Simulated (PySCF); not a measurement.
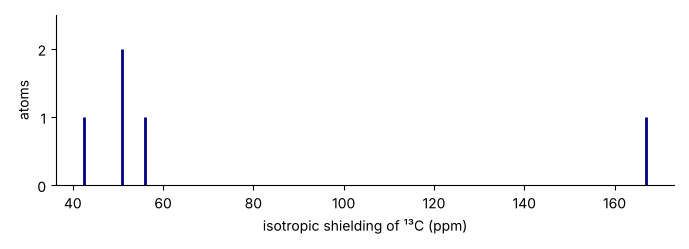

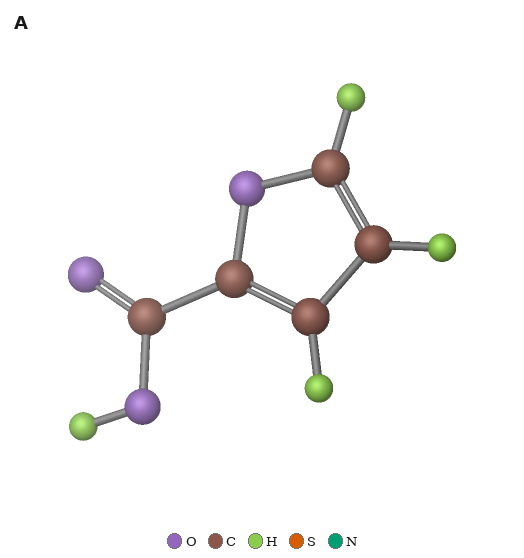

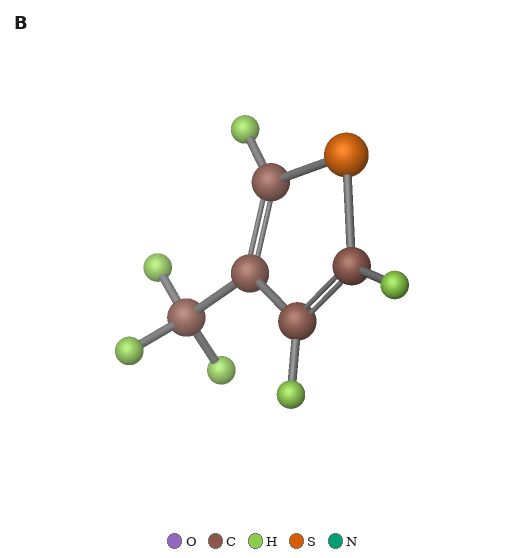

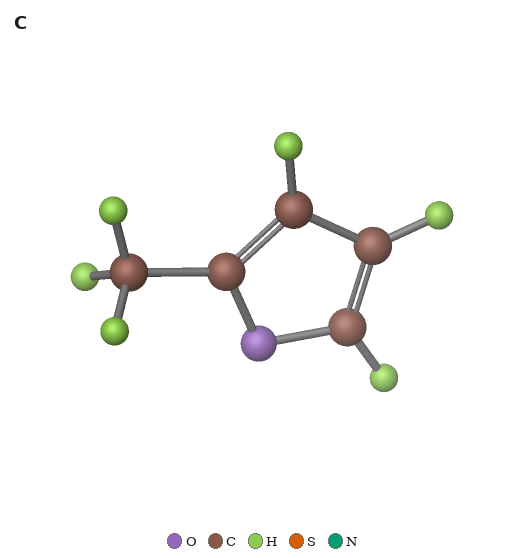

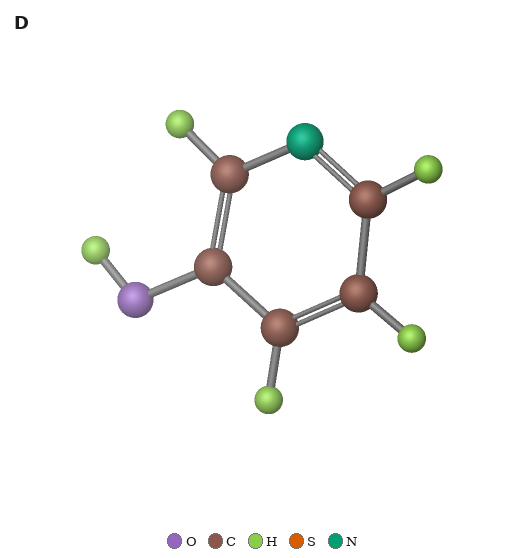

The sticks are computed shieldings of one of the molecules, for one fixed geometry (PBE0-D3(BJ)/def2-SVP) with near-equal lines merged to their mean. Low shielding means a high chemical shift. Method: GIAO PBE0/pcSseg-1 NMR shielding, non-relativistic, gas phase (PySCF 2.14.0).

Question: Match the spectrum to a structure.

Answer: B, `Cc1ccsc1`. Its 5 C atoms give lines at 42.5, 51.0 (2 atoms), 55.9, 167.0 ppm.

Run times: 4 timed runs behind this (PBE0/pcSseg-1 NMR shielding; inputs of 12 atoms) needed 11 to 14 s of wall time each, on one thread of Intel Xeon at 2.3 GHz (where recorded). Some hosts were shared, so the times are rough.
